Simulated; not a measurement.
## Geometry relaxation of CF$_{2}$NSi

CF$_{2}$NSi, multiplicity 2, SMILES N#C[Si](F)F, computed with B3LYP/def2-SVP, UKS.

The geometry comes from this level: PBE0-D4/def2-TZVP. Figures and captions count atoms from 1; the log counts them from 0 in places.

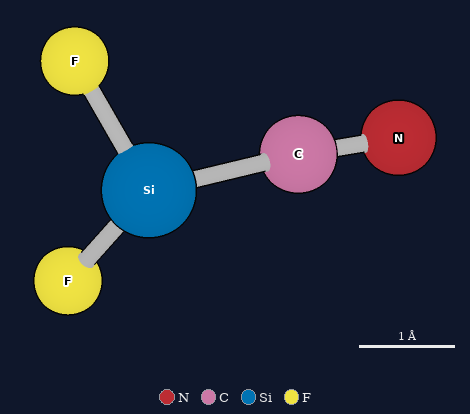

Figure 1. The structure as given in the input (ball-and-stick view, seen at a tilt).

The input
```yaml
crystal:
  periodic: [false, false, false]
  atoms:
    - {symbol: N, position_ang: [1.426100, -1.103800, 1.364300]}
    - {symbol: C, position_ang: [0.743000, -0.566400, 0.607500]}
    - {symbol: Si, position_ang: [-0.192800, 0.214100, -0.773500]}
    - {symbol: F, position_ang: [-1.655600, -0.382400, -0.757500]}
    - {symbol: F, position_ang: [-0.270900, 1.764900, -0.482300]}
basis:
  gaussian: {orbitals: def2-SVP}
magnetization: {spin_polarized: true, initial_magnetization: 1}
hamiltonian: {xc: {name: B3LYP}}
relax: {}
```

Run as:
```bash
dft run molecule.yaml --threads 1 --pin off --max-ram 3480MiB --events-out events.jsonl --progress --plain --runs-dir runs
```

What the program printed
```
The last accepted step is kept in runs//last_step.txt (removed where the run ends without a failure and the disk answers)
Functional definition: B3LYP
  name "B3LYP"
  parameter a0 = 0.2
  parameter ax = 0.72
  parameter ac = 0.81
  exchange = (1 - a0 - ax)*slater_x + ax*b88_x + a0*exact_x
  correlation = (1 - ac)*vwn_rpa_c + ac*lyp_c
770 factors; integrals over basis functions are off by at most 4.1e-4 eV
mean field evaluation 1: about -15823.8758 eV, gradient 4.0e1 eV
mean field evaluation 2: about -15784.5991 eV, gradient 8.8e1 eV
mean field evaluation 4: about -15830.7469 eV, gradient 4.2e0 eV
mean field evaluation 8: about -15830.9336 eV, gradient 1.8e-1 eV
mean field evaluation 16: about -15830.9338 eV, gradient 5.9e-4 eV
mean field -15830.93383966 eV, -581.7760880153 hartree, gradient 8.8e-5 eV, S^2 0.751383; 0 other end points of the search recorded, 0 dependent functions left out
the calculation of the forces begins
reference -15830.93402922 eV, -581.7760949815 hartree; 23, 22 occupied and 51, 52 virtual orbitals, 770 factors
relax step   1: F+E_penalty+E_count = -15830.93383966 eV  Δ(F+E_penalty+E_count) = +0.000e0 eV  max|allowed force component| = 1.289e0 eV/Å  Δτ_max = 0.0000 Å  (32 SCF iters, accepted)
these checks for a lower state are left out or cut short: starts, cluster_reference, orbital_swaps, neighbouring_geometries, increment
770 factors; integrals over basis functions are off by at most 4.2e-4 eV
mean field -15830.97006790 eV, -581.7774193783 hartree, gradient 1.3e-5 eV, S^2 0.751442; 0 other end points of the search recorded, 0 dependent functions left out
the calculation of the forces begins
reference -15830.97025721 eV, -581.7774263354 hartree; 23, 22 occupied and 51, 52 virtual orbitals, 770 factors
relax step   2: F+E_penalty+E_count = -15830.97006790 eV  Δ(F+E_penalty+E_count) = -3.623e-2 eV  max|allowed force component| = 7.046e-1 eV/Å  Δτ_max = 0.0171 Å  (36 SCF iters, accepted)
these checks for a lower state are left out or cut short: starts, cluster_reference, orbital_swaps, neighbouring_geometries, increment
770 factors; integrals over basis functions are off by at most 4.3e-4 eV
mean field evaluation 32: about -15830.9841 eV, gradient 2.9e-4 eV
mean field -15830.98409186 eV, -581.7779347493 hartree, gradient 1.4e-5 eV, S^2 0.751444; 0 other end points of the search recorded, 0 dependent functions left out
the calculation of the forces begins
reference -15830.98428082 eV, -581.7779416937 hartree; 23, 22 occupied and 51, 52 virtual orbitals, 770 factors
relax step   3: F+E_penalty+E_count = -15830.98409186 eV  Δ(F+E_penalty+E_count) = -1.402e-2 eV  max|allowed force component| = 6.046e-2 eV/Å  Δτ_max = 0.0145 Å  (38 SCF iters, accepted)
these checks for a lower state are left out or cut short: starts, cluster_reference, orbital_swaps, neighbouring_geometries, increment
770 factors; integrals over basis functions are off by at most 4.3e-4 eV
mean field -15830.98419783 eV, -581.7779386438 hartree, gradient 1.5e-5 eV, S^2 0.751442; 0 other end points of the search recorded, 0 dependent functions left out
the calculation of the forces begins
reference -15830.98438677 eV, -581.7779455872 hartree; 23, 22 occupied and 51, 52 virtual orbitals, 770 factors
relax step   4: F+E_penalty+E_count = -15830.98419783 eV  Δ(F+E_penalty+E_count) = -1.060e-4 eV  max|allowed force component| = 1.058e-2 eV/Å  Δτ_max = 0.0020 Å  (29 SCF iters, accepted)
these checks for a lower state are left out or cut short: starts, cluster_reference, orbital_swaps, neighbouring_geometries, increment
770 factors; integrals over basis functions are off by at most 4.3e-4 eV
mean field -15830.98409739 eV, -581.7779349525 hartree, gradient 1.3e-5 eV, S^2 0.751422; 0 other end points of the search recorded, 0 dependent functions left out
the calculation of the forces begins
reference -15830.98428634 eV, -581.7779418964 hartree; 23, 22 occupied and 51, 52 virtual orbitals, 770 factors
relax step   5: F+E_penalty+E_count = -15830.98409739 eV  Δ(F+E_penalty+E_count) = +1.004e-4 eV  max|allowed force component| = 8.852e-2 eV/Å  Δτ_max = 0.0074 Å  (36 SCF iters, rejected (line search))
these checks for a lower state are left out or cut short: starts, cluster_reference, orbital_swaps, neighbouring_geometries, increment
770 factors; integrals over basis functions are off by at most 4.3e-4 eV
mean field -15830.98424778 eV, -581.7779404793 hartree, gradient 2.1e-5 eV, S^2 0.751434; 0 other end points of the search recorded, 0 dependent functions left out
the calculation of the forces begins
reference -15830.98443672 eV, -581.7779474230 hartree; 23, 22 occupied and 51, 52 virtual orbitals, 770 factors
relax step   6: F+E_penalty+E_count = -15830.98424778 eV  Δ(F+E_penalty+E_count) = -4.995e-5 eV  max|allowed force component| = 7.388e-3 eV/Å  Δτ_max = 0.0036 Å  (31 SCF iters, accepted)
770 factors; integrals over basis functions are off by at most 4.3e-4 eV
mean field evaluation 64: about -15830.9842 eV, gradient 6.3e-2 eV
```

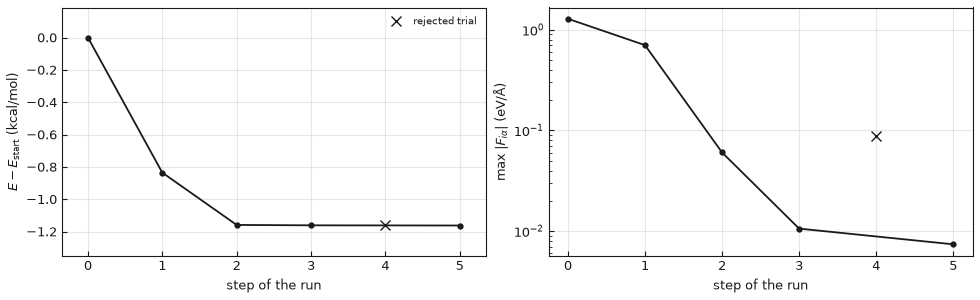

Figure 2. Progress of the relaxation, step by step (the first geometry is step 0 here and step 1 in the log).

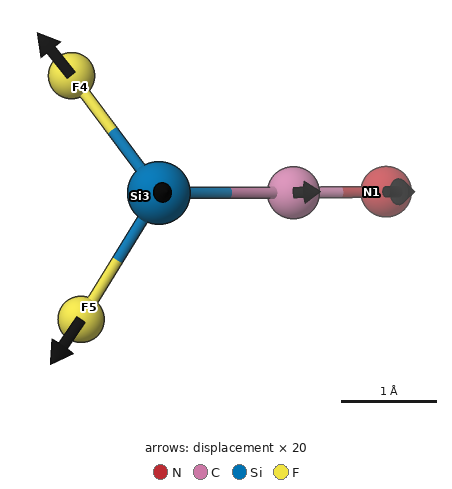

Figure 3. The starting structure with the displacements as black arrows, magnified 20 times (ball-and-stick view, seen at a tilt). The two geometries are laid on each other by the best rigid fit. The largest moves after the best rigid fit, 0.029 Å, are those of F4 and F5. Largest moves by element: F 0.029 Å, N 0.021 Å, C 0.015 Å, Si 0.012 Å. Among the contacts that change: Si3–F4 1.580 → 1.613 Å, C2–Si3 1.842 → 1.855 Å, N1–C2 1.152 → 1.162 Å. After 5 geometry steps the energy has fallen by 1.16 kcal/mol. The largest force component goes from 1.3 to 0.0074 eV/Å. The line search rejected the trial step at point 4 (counted from 0) and went back. (Atoms are counted from 1 in the order of the input.)

```
mean field -15830.98424778 eV, -581.7779404793 hartree, gradient 2.1e-5 eV, S^2 0.751434; 1 other end points of the search recorded, 0 dependent functions left out
the calculation of the forces begins
reference -15830.98443672 eV, -581.7779474230 hartree; 23, 22 occupied and 51, 52 virtual orbitals, 770 factors
Total energy: -15830.98443672 eV, -581.7779474230 hartree
Atom 0 at     1.435850    -1.112311     1.381376 Å, force     0.005102    -0.004236     0.007388 eV/Å
Atom 1 at     0.755501    -0.574472     0.608009 Å, force    -0.002665     0.002382    -0.005279 eV/Å
Atom 2 at    -0.186781     0.211518    -0.783666 Å, force    -0.002384     0.001771    -0.001704 eV/Å
Atom 3 at    -1.682480    -0.392577    -0.763741 Å, force     0.000647     0.001079    -0.000064 eV/Å
Atom 4 at    -0.272290     1.794242    -0.483477 Å, force    -0.000699    -0.000996    -0.000341 eV/Å
Dipole moment:    -0.060428     0.098139    -0.461724 e Å
```

Trajectory as extended XYZ (Å, eV, eV/Å), 6 frames, from step=1 to step=6
```
5
Properties=species:S:1:pos:R:3:forces:R:3 step=1 energy=-15830.93384
N     1.4261   -1.1038    1.3643    0.7126  -0.5639   0.8139
C     0.7430   -0.5664    0.6075   -0.5329   0.4204  -0.5974
Si   -0.1928    0.2141   -0.7735    1.1034  -0.6557  -0.4348
F    -1.6556   -0.3824   -0.7575   -1.2151  -0.4895  -0.0049
F    -0.2709    1.7649   -0.4823   -0.0681   1.2887   0.2231
5
Properties=species:S:1:pos:R:3:forces:R:3 step=2 energy=-15830.97007
N     1.4369   -1.1121    1.3746   -0.0582   0.0445  -0.0551
C     0.7482   -0.5701    0.6103    0.1206  -0.0970   0.1510
Si   -0.1932    0.2146   -0.7753    0.6561  -0.3913  -0.2475
F    -1.6696   -0.3862   -0.7644   -0.6706  -0.2608   0.0139
F    -0.2725    1.7802   -0.4867   -0.0479   0.7046   0.1377
5
Properties=species:S:1:pos:R:3:forces:R:3 step=3 energy=-15830.98409
N     1.4384   -1.1136    1.3789   -0.0051   0.0024   0.0061
C     0.7529   -0.5733    0.6116    0.0051  -0.0021  -0.0086
Si   -0.1885    0.2123   -0.7813    0.0605  -0.0369  -0.0166
F    -1.6820   -0.3936   -0.7656   -0.0455  -0.0054   0.0065
F    -0.2710    1.7945   -0.4851   -0.0150   0.0419   0.0126
5
Properties=species:S:1:pos:R:3:forces:R:3 step=4 energy=-15830.98420
N     1.4375   -1.1131    1.3795   -0.0069   0.0039   0.0038
C     0.7533   -0.5734    0.6107    0.0106  -0.0055  -0.0096
Si   -0.1873    0.2118   -0.7829    0.0068  -0.0053   0.0071
F    -1.6825   -0.3936   -0.7647   -0.0028   0.0073  -0.0001
F    -0.2712    1.7948   -0.4842   -0.0077  -0.0004  -0.0011
5
Properties=species:S:1:pos:R:3:forces:R:3 step=5 energy=-15830.98410 accepted=F
N     1.4340   -1.1113    1.3826    0.0869  -0.0674   0.0885
C     0.7580   -0.5758    0.6055   -0.0871   0.0645  -0.0661
Si   -0.1868    0.2114   -0.7826   -0.0086   0.0104  -0.0378
F    -1.6828   -0.3923   -0.7636    0.0074   0.0009   0.0083
F    -0.2727    1.7944   -0.4834    0.0013  -0.0085   0.0071
5
Properties=species:S:1:pos:R:3:forces:R:3 step=6 energy=-15830.98425
N     1.4359   -1.1123    1.3814    0.0051  -0.0042   0.0074
C     0.7555   -0.5745    0.6080   -0.0027   0.0024  -0.0053
Si   -0.1868    0.2115   -0.7837   -0.0024   0.0018  -0.0017
F    -1.6825   -0.3926   -0.7637    0.0006   0.0011  -0.0001
F    -0.2723    1.7942   -0.4835   -0.0007  -0.0010  -0.0003
```

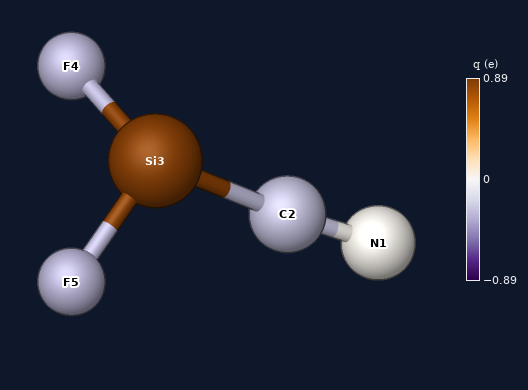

Figure 4. Mulliken charges, as the colour of each atom (ball-and-stick view, seen at a tilt; atoms are numbered from 1 in the order of the input). By element: N +0.02, C −0.27, Si +0.85 and F −0.30 e.

Summary

- outcome: converged
- total energy: −581.777947 hartree
- basis functions: 74
- largest force: 0.010 eV/Å
- ⟨S²⟩: 0.751
- SCF solution under orbital rotations: stable
- dipole moment: 2.29 D
- hardware: 1 thread of Arm Neoverse V2, 24 GiB of memory available, shared host
- wall time: 22 s
- peak memory: 0.18 GiB
